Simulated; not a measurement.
## GaP: single-point calculation

GaP (slab, 2 atoms in the cell), computed with DFT PBE+D3(BJ), scalar-relativistic, plane waves, PAW, PAW set soft_1, no spin polarisation.

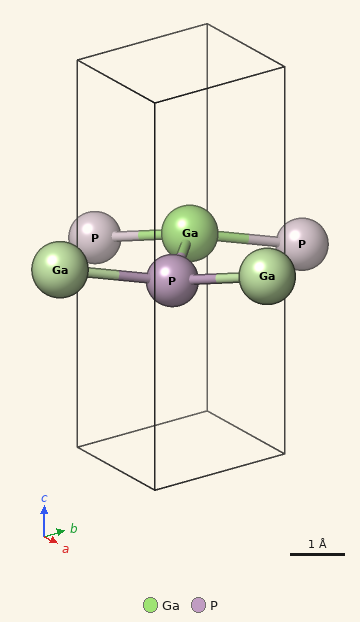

Figure 1. The input geometry (ball-and-stick view of the cell of the calculation, with the vacuum cut short, seen slightly off an axis; neighbours outside the cell are drawn fainter). An atom can appear more than once, as a periodic image. Near neighbours in the periodic cell (some may lie outside the picture): Ga has 3 P at 2.29 Å; P has 3 Ga at 2.29 Å.

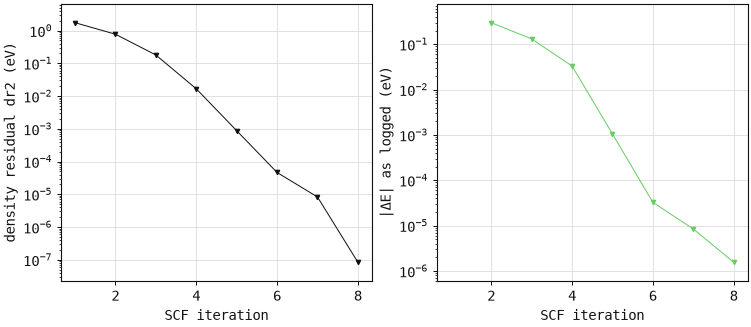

Figure 2. Convergence of the self-consistent field: density residual dr2 and size of the energy change against the SCF iteration. The residual falls at every step.

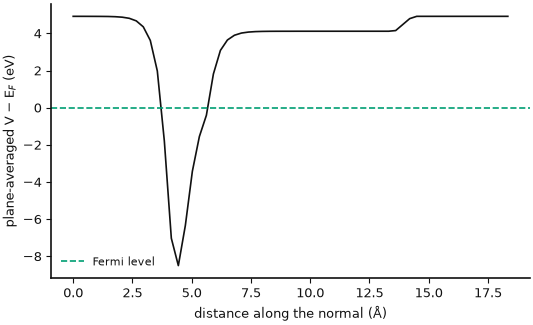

Figure 3. Plane average of the electrostatic potential energy of an electron across the cell, from the Fermi level. The vacuum level lies 4.12 eV above the Fermi level on the upper side and 4.92 eV on the lower.

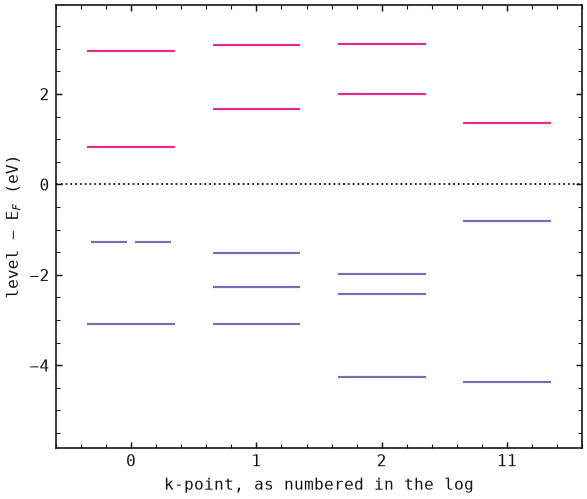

Figure 4. Kohn–Sham levels near the Fermi level (dotted) at the few k-points that the log prints; levels within 0.02 eV of each other stand side by side. Among these points the highest filled and lowest empty levels are 1.64 eV apart, which is the gap on the mesh.

These pictures come from the run below.

**The input**
```yaml
crystal:
  lattice:
    - [3.9009298307, 0.0, 0.0]
    - [-1.9504649153, 3.3783043318, 0.0]
    - [0.0, 0.0, 18.4848148532]
  atoms:
    - { symbol: Ga, position: [0.3333333333, 0.6666666667, 0.2649096283] }
    - { symbol: P, position: [0.6666666667, 0.3333333333, 0.2434430659] }
basis:
  ecutwfc: 420
kpoints:
  mp_grid: { grid: [9, 9, 1] }
hamiltonian:
  xc: pbe
  pseudopotentials: { kind: paw, paw: { folder: soft_1 } }
  dispersion: d3bj
scf:
  occupations: { method: gaussian, width: 0.1 }
output:
  forces: true
  eigenvalues: true
efield:
  axis: 3
  dipole_correction: true
  ramp_width: 0.04
```

Launch command:
```bash
dft run input.yaml --threads 1 --pin off --max-ram 3072MiB --backend cpu --events-out ev --progress --plain --runs-dir out
```

**What the program printed**
```
Engine: dft, aarch64-unknown-linux-gnu
Pseudopotentials: kind: paw
Pseudopotential: Ga, paw, valence charge 13, recommended cutoff 420 eV (normal), [file]
Pseudopotential: P, paw, valence charge 5, recommended cutoff 420 eV (normal), [file]
Functional definition: PBE
  parameter kappa = 0.804
  parameter beta = 0.06672455060314922
  exchange = pbe_x(kappa = kappa, mu = beta*pi^2/3)
  correlation = pbe_c(beta = beta)
Crystal: 2 atoms, lattice volume = 243.603 Å³
Basis set: ecut = 420 eV, 4837 PW (Γ), exchange–correlation on 54×54×250 points (8 copies of the dense FFT grid, shifted against one another)
Bands: 13, of which v1, the nominal top of the filled ones, is band 9 counted from 1 (8 counted from 0)
Symmetry: 6 space group operations
Space group: P3m1 (ITA 156), of the structure as read, at distance tolerance 6.2e-5 Å
k-points: 12 of 81 (time reversal used)
Non-local potential: Ga, projectors of the file, l = 0: 2, l = 1: 2, l = 2: 3, l = 3: 1
Non-local potential: P, projectors of the file, l = 0: 2, l = 1: 2, l = 2: 1
PAW form: soft (Blöchl's): semilocal exchange-correlation on the pseudo side does not see the compensation charge
PAW one-centre angular grid: Ga, 590 points (default); XC on 64 Gauss nodes
PAW one-centre angular grid: P, 110 points (default); XC on 64 Gauss nodes
Initial density: superposition of atomic densities (neutral atoms: chi_scale 0, normalization atom)
Initial wavefunctions: pseudopotential atomic-orbital guess
Functional: x = pbe(κ = 0.804, μ = 0.2195149727645171), c = pbe(β = 0.06672455060314922)
SCF iter   1: F=—  HF=-4539.413725 eV  |F-HF|=—  |Δ(HF+E_count)|=         —  Δρ=2.08e-2  dr2=1.74e0  ethr=3.10e-3  p=0.000 e·Å  D=1.79e-6 V/Å  ΔV_dip=-0.00 eV  dr2_dipole=3.75e-2  V_vac-E_F(+/−)=6.06/6.06 eV  ⟨swp⟩=7.9  Hψ=1259  notcnv=0
efield: sawtooth ramp at fractional position 0.7342 (placed from the atoms, in the widest stretch of the axis that holds none; the zero of the levels goes with the place), width 0.0400; the density the first Hamiltonian is built on has a dipole p = 0.000 e·Å; the dipole correction subtracts the counter field D = 1.79e-6 V/Å, which shifts the + side's vacuum level by -0.00 eV against the − side's; the planar-averaged density in the ramp window peaks in size at 2.6e-6 e/Å³
preconditioner: auto → none  [insulator: Δε(μ)=1.900 eV  Ē_g=14.406 eV  σ=0.100 eV  W_gap=1.00  n_scr=10 (ndim 8)  ℏωp=10.1 eV  f_vac=0.721  D(μ)=0.00/eV (n_scr^D=0)  ε∞_Penn≈1.5]
SCF iter   2: F=—  HF=-4539.115607 eV  |F-HF|=—  |Δ(HF+E_count)|=   2.98e-1  Δρ=1.14e-2  dr2=7.75e-1  ethr=3.10e-3  p=0.159 e·Å  D=1.18e-1 V/Å  ΔV_dip=-2.18 eV  dr2_dipole=1.00e-1  V_vac-E_F(+/−)=3.53/5.71 eV  ⟨swp⟩=3.8  Hψ=478  notcnv=0
SCF iter   3: F=—  HF=-4538.984122 eV  |F-HF|=—  |Δ(HF+E_count)|=   1.31e-1  Δρ=6.28e-3  dr2=1.80e-1  ethr=3.10e-3  p=-0.005 e·Å  D=-3.82e-3 V/Å  ΔV_dip=0.07 eV  dr2_dipole=2.51e-2  V_vac-E_F(+/−)=4.83/4.76 eV  ⟨swp⟩=4.5  Hψ=595  notcnv=0
SCF iter   4: F=—  HF=-4538.951102 eV  |F-HF|=—  |Δ(HF+E_count)|=   3.30e-2  Δρ=2.94e-3  dr2=1.67e-2  ethr=9.99e-4  p=0.050 e·Å  D=3.74e-2 V/Å  ΔV_dip=-0.69 eV  dr2_dipole=3.89e-4  V_vac-E_F(+/−)=4.31/5.00 eV  ⟨swp⟩=3.2  Hψ=358  notcnv=0
SCF iter   5: F=—  HF=-4538.950055 eV  |F-HF|=—  |Δ(HF+E_count)|=   1.05e-3  Δρ=9.08e-4  dr2=8.78e-4  ethr=9.29e-5  p=0.057 e·Å  D=4.27e-2 V/Å  ΔV_dip=-0.79 eV  dr2_dipole=1.86e-6  V_vac-E_F(+/−)=4.15/4.94 eV  ⟨swp⟩=2.9  Hψ=284  notcnv=0
SCF iter   6: F=—  HF=-4538.950088 eV  |F-HF|=—  |Δ(HF+E_count)|=   3.25e-5  Δρ=1.90e-4  dr2=4.64e-5  ethr=4.88e-6  p=0.059 e·Å  D=4.37e-2 V/Å  ΔV_dip=-0.81 eV  dr2_dipole=1.45e-6  V_vac-E_F(+/−)=4.11/4.92 eV  ⟨swp⟩=2.3  Hψ=252  notcnv=0
SCF iter   7: F=—  HF=-4538.950079 eV  |F-HF|=—  |Δ(HF+E_count)|=   8.43e-6  Δρ=2.91e-5  dr2=8.28e-6  ethr=2.58e-7  p=0.058 e·Å  D=4.29e-2 V/Å  ΔV_dip=-0.79 eV  dr2_dipole=1.40e-6  V_vac-E_F(+/−)=4.12/4.92 eV  ⟨swp⟩=2.0  Hψ=209  notcnv=0
SCF iter   8: F=-4538.950078 eV  HF=-4538.950078 eV  |F-HF|=4.04e-8  |Δ(HF+E_count)|=   1.55e-6  Δρ=4.42e-6  dr2=8.39e-8  ethr=5.56e-10  p=0.058 e·Å  D=4.33e-2 V/Å  ΔV_dip=-0.80 eV  dr2_dipole=1.15e-8  V_vac-E_F(+/−)=4.12/4.92 eV  ⟨swp⟩=9.1  Hψ=1104  notcnv=0
SCF 1 converged in 8 iterations: F = -4538.950078 eV  dr2 = 8.39e-8
  greatest PAW one-centre occupation: 0.995 electrons in one spin orbital (limit 2), on the Ga atom at site 0 (counted from 0), in its partial waves of l = 2
SCF converged after 8 iterations
Free energy (F): -4538.950078 eV
Harris-Foulkes:  -4538.950078 eV  (|F-HF|=4.04e-8)
Internal energy: -4538.950078 eV  (E = F + TS)
E sigma→0 (E₀):  -4538.950078 eV
Fermi energy:    -2.515383 eV
Dipole field:    D = 0.043385 V/Å  (p = 0.058406 e·Å, saw-weighted, corrected)
Work function:   Φ+ = 4.1173 eV   Φ− = 4.9192 eV
Levels:          The Fermi level and band energies are counted from a zero that moves with the ramp; work functions are not
--- Per-component energies (eV) ---
  E_band       = -238.967521
  E_kinetic    = 178.302440
  E_local      = -7162.856497  (includes V_loc(G=0)·N_el)
  E_nonlocal   = -61.320029
  E_hartree    = 3667.204667
  E_xc         = -134.950627
  E_vxc        = -115.118757  (∫ρ·V_xc dr)
  E_paw        = -2548.354712  (= ΣΔE_a)
  E_vpaw       = -412.313705  (= ΣTr[D̂ρ^β])
  E_aug_tail   = -0.000208  (compensation charges beyond the density's cutoff)
  E_efield     = 0.001267  (sawtooth field / dipole correction)
  E_vefield    = -0.066327  (∫n·V_field dr)
  E_ewald      = 1523.279316
  E_disp       = -0.255694  (pairwise vdW)
  E_smearing   = -0.000000  (= −TS)
  E_closure    = -0.000000  (closes the sum)
  Σ components = -4538.950078   (vs F -4538.950078, Δ=0.00e0)
--- Forces (eV/Å), atoms counted from 1 ---
  atom   1  Ga     0.00000000     0.00000000    -0.02669089
  atom   2  P      0.00000000     0.00000000     0.02652940
  max |Σ_I F_I| component: 1.61e-4 eV/Å
--- Band table (eV; the first three rows and the last of 12) ---
  k-point 0: bands = ["-17.8510", "-17.7232", "-17.7232", "-17.6653", "-17.6653", "-14.3102", "-5.6047", "-3.7920", "-3.7920", "-1.6985", "0.4422", "1.5068", "1.5068"]
  k-point 1: bands = ["-17.8447", "-17.7266", "-17.7194", "-17.6672", "-17.6634", "-14.1848", "-5.5980", "-4.7919", "-4.0245", "-0.8567", "0.5726", "1.4671", "2.0000"]
  k-point 2: bands = ["-17.8313", "-17.7334", "-17.7114", "-17.6718", "-17.6565", "-13.8187", "-6.7694", "-4.9371", "-4.5079", "-0.5255", "0.5930", "2.0468", "2.4260"]
  k-point 11: bands = ["-17.7910", "-17.7506", "-17.7072", "-17.6757", "-17.6446", "-12.2856", "-9.4951", "-6.8931", "-3.3365", "-1.1615", "2.4019", "2.8177", "4.3184"]
```

**Summary**

- outcome: converged
- electrons treated: 18
- free energy: −4538.9501 eV
- work function, top face: 4.12 eV
- work function, bottom face: 4.92 eV
- Fermi energy: −2.515 eV
- gap on the k-point mesh: 1.64 eV
- work function (upper face): 4.12 eV
- largest force (length of the vector): 0.027 eV/Å
- hardware: 1 thread of Arm Neoverse V2, 24 GiB of memory available, shared host
- wall time: 6 s
- peak memory: 0.36 GiB
